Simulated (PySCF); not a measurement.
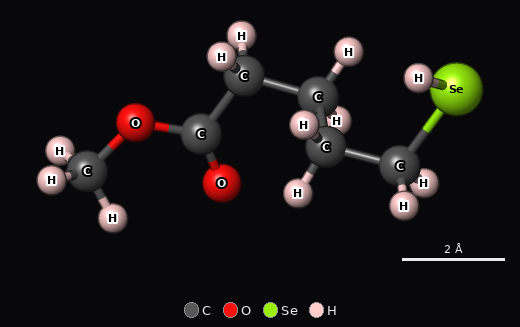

**Figure 1.** The structure as given in the input (ball-and-stick view, seen at a tilt). Bond lengths as drawn: C–C 1.51 to 1.53 Å, C–H 1.09 Å, C–O 1.20 to 1.42 Å, C–Se 1.98 Å and H–Se 1.45 Å.

## NMR shielding calculation of C6H12O2Se

System: C6H12O2Se, SMILES COC(=O)CCCC[SeH].
Method: GIAO B3LYP/6-31G* NMR shielding, non-relativistic, gas phase (PySCF 2.14.0).

The geometry comes from this level: GFN2-xTB. Figures and captions count atoms from 1; the log counts them from 0 in places.

### Input file
```
{"job": {"xc": "B3LYP", "basis": "6-31G*", "kind": "nmr", "pop": true}, "charge": 0, "multiplicity": 1}
C      3.755375    -0.357443    -0.514056
O      2.674772    -0.144930     0.385895
C      1.490183    -0.691344     0.082058
O      1.277126    -1.327153    -0.915565
C      0.484271    -0.402034     1.173688
C     -0.952350    -0.507906     0.672039
C     -1.300871     0.609215    -0.306739
C     -2.745255     0.541894    -0.768712
Se    -4.056083     0.869770     0.674197
H      3.377294    -0.721342    -1.471120
H      4.267726     0.594763    -0.641864
H      4.438155    -1.092550    -0.085216
H      0.693673     0.584739     1.588423
H      0.656756    -1.137139     1.964052
H     -1.633601    -0.463734     1.525067
H     -1.082377    -1.471577     0.176501
H     -1.108535     1.580493     0.158683
H     -0.661192     0.526129    -1.188709
H     -2.992190    -0.452295    -1.144568
H     -2.950322     1.275391    -1.549794
H     -3.609936     2.219238     0.948774
```

The first line tells a small driver script what to run in PySCF; the rest is the geometry in Å.

Hardware: 1 CPU thread, shared host.

Run as:
```bash
OMP_NUM_THREADS=1 python <driver script> task.json out
```

### Output
```
coarse grid: 78440 points
cycle   1  E = -2787.4121694692  dE =  2.464e-01  |g| = 9.643e-01  |ddm| = 4.229e+00
cycle   2  E = -2787.0110568839  dE =  4.011e-01  |g| = 1.732e+00  |ddm| = 2.193e+00
cycle   3  E = -2787.5767224566  dE = -5.657e-01  |g| = 3.351e-01  |ddm| = 1.602e+00
cycle   4  E = -2787.5983301618  dE = -2.161e-02  |g| = 1.001e-01  |ddm| = 3.329e-01
cycle   5  E = -2787.5999704392  dE = -1.640e-03  |g| = 2.911e-02  |ddm| = 8.278e-02
cycle   6  E = -2787.6001581425  dE = -1.877e-04  |g| = 7.382e-03  |ddm| = 3.164e-02
cycle   7  E = -2787.6001699137  dE = -1.177e-05  |g| = 1.420e-03  |ddm| = 7.988e-03
cycle   8  E = -2787.6001703579  dE = -4.442e-07  |g| = 4.738e-04  |ddm| = 1.903e-03
final grid: 167208 points
cycle   9  E = -2787.6002031906  dE = -2.309e-08  |g| = 7.178e-04  |ddm| = 2.306e-03
cycle  10  E = -2787.6002029259  dE =  2.647e-07  |g| = 1.357e-03  |ddm| = 1.713e-03
cycle  11  E = -2787.6002032920  dE = -3.661e-07  |g| = 1.992e-04  |ddm| = 1.132e-03
cycle  12  E = -2787.6002032998  dE = -7.805e-09  |g| = 1.822e-05  |ddm| = 1.805e-04
cycle  13  E = -2787.6002032999  dE = -7.049e-11  |g| = 5.056e-06  |ddm| = 2.359e-05
```

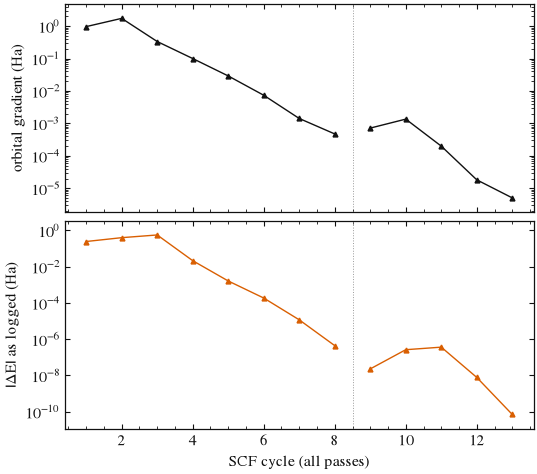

**Figure 2.** Convergence of the self-consistent field: orbital gradient and size of the energy change against the SCF cycle. The dotted line marks the change from a coarse to the final integration grid. The first 8 cycles use a coarse grid, the final grid takes over at cycle 9, and the field converges after 13 cycles in all.

```
converged SCF energy = -2787.6002032999

GIAO shielding tensors (ppm)
atom      isotropic    diamagn.    paramagn.     s11        s22        s33       span
  0 C      145.041     241.807     -96.766    112.097    135.512    187.515     75.418
  1 O      166.843     395.996    -229.153     -3.492    245.745    258.276    261.767
  2 C       29.854     251.230    -221.376    -57.527     62.165     84.924    142.451
  3 O      -32.870     403.029    -435.899   -299.644   -155.691    356.726    656.370
  4 C      157.153     251.334     -94.182    141.677    152.858    176.922     35.245
  5 C      166.323     245.289     -78.966    155.897    166.971    176.100     20.203
  6 C      157.046     248.000     -90.953    144.673    154.539    171.927     27.253
  7 C      159.453     243.211     -83.757    138.712    164.557    175.091     36.379
  8 Se    1893.539    2995.876   -1102.336   1549.452   1729.758   2401.408    851.955
  9 H       27.312      27.779      -0.467     23.236     27.138     31.562      8.326
 10 H       29.224      28.103       1.121     25.051     27.853     34.768      9.717
 11 H       29.260      26.817       2.442     24.752     27.403     35.623     10.871
 12 H       30.407      33.027      -2.620     25.881     31.045     34.296      8.416
 13 H       30.026      30.383      -0.357     25.388     29.708     34.982      9.595
 14 H       30.006      30.899      -0.893     23.565     31.022     35.430     11.865
 15 H       30.578      32.383      -1.805     26.250     30.586     34.898      8.648
 16 H       31.503      34.006      -2.503     26.343     32.989     35.177      8.834
 17 H       30.212      33.578      -3.367     24.447     30.604     35.585     11.138
 18 H       30.460      28.979       1.480     24.439     29.927     37.013     12.574
 19 H       29.239      28.547       0.693     21.583     29.663     36.471     14.888
 20 H       31.328      29.594       1.735     22.289     28.161     43.535     21.246
```

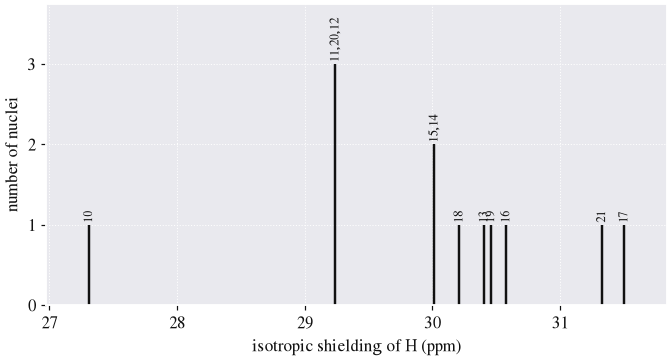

**Figure 3.** Isotropic shieldings of the hydrogen nuclei in this fixed geometry, labelled by atom number; shielding grows to the right, so chemical shift grows to the left. The least shielded is H10 (27.3 ppm), the most shielded H17 (31.5 ppm).

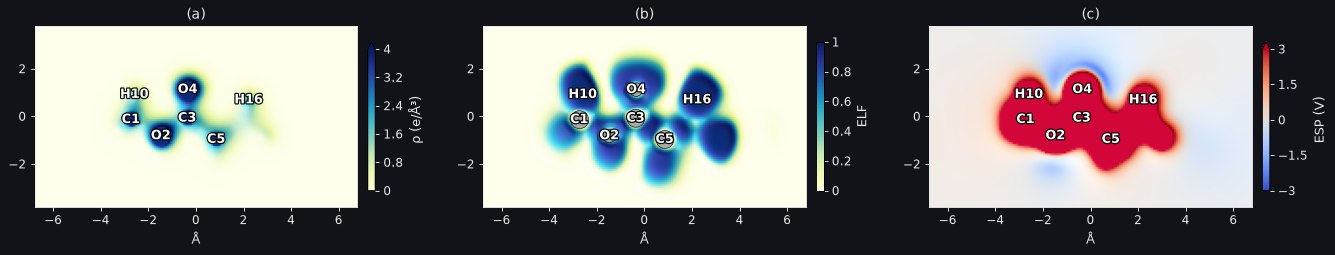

**Figure 4.** (a) electron density; (b) ELF; (c) electrostatic potential on the plane of atoms O2, C3 and C5. Grey discs, where drawn, cover atomic cores. Atoms in the plane: C, O and H. C–O (1.20 Å): ρ is about 3.4 e/Å³ halfway; the ELF peaks at about 0.85 between the atoms (a double or triple bond). C–C (1.51 Å): ρ is about 1.8 e/Å³ halfway; the ELF peaks at about 0.95 between the atoms (a shared electron pair). C–O (1.34 Å): ρ is about 2.4 e/Å³ halfway; the ELF peaks at about 0.90 between the atoms (a shared but strongly polarised pair).

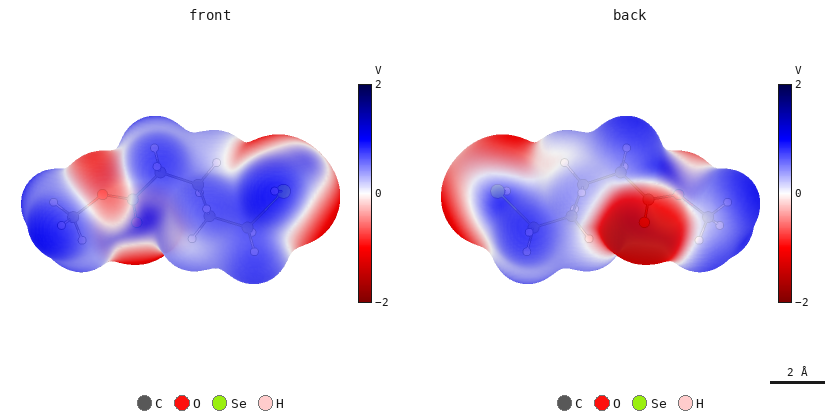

**Figure 5.** The electrostatic potential painted on the density surface at 0.002 e/bohr³, seen face on and from behind; the colour scale runs from red (negative) to blue (positive). A positive charge is drawn to the negative regions and a negative charge to the positive ones. Its dipole moment is 2.57 D.

### Results in brief

```json
{"quantity": "outcome", "value": "converged"}
{"quantity": "total energy", "value": "−2787.600203 hartree"}
{"quantity": "HOMO", "value": "−6.04 eV"}
{"quantity": "LUMO", "value": "0.34 eV"}
{"quantity": "dipole moment", "value": "2.57 D"}
{"quantity": "isotropic shielding, C", "value": "29.9 to 166.3 ppm"}
{"quantity": "isotropic shielding, O", "value": "−32.9 to 166.8 ppm"}
{"quantity": "isotropic shielding, Se", "value": "1893.5 ppm"}
{"quantity": "isotropic shielding, H", "value": "27.3 to 31.5 ppm"}
{"quantity": "wall time", "value": "40 s"}
{"quantity": "peak memory", "value": "0.78 GiB"}
```

### Notes

Spin–orbit coupling is left out, which matters for the heavy atoms.

Hardware used: one thread of Arm Neoverse V2. The machine was shared with other jobs.
